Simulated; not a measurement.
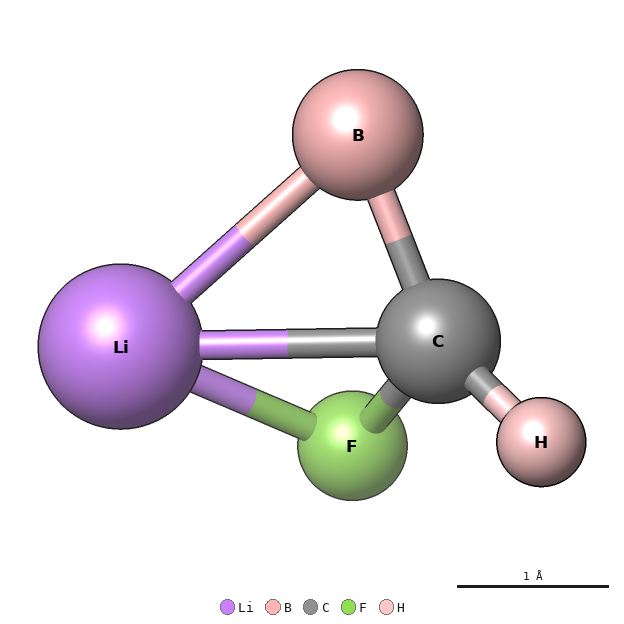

Distant atoms are faded towards the background colour. Computed geometry: PBE-D4/def2-SVP optimisation. No frequency run is at hand to confirm it as a minimum. Masses are those of the most abundant isotopes; constants are for the rigid equilibrium geometry.

**Classify the rotor and give the rotational constants (MHz).**

An asymmetric top (C1): A = 18449, B = 11159, C = 8101 MHz. Ray's parameter κ is −0.41, nearer the prolate limit.

Run time: the run behind this (5 atoms in its input) took 11 s on 2 threads of Intel Xeon Platinum 8259CL. The host was shared, and the program was a development build.
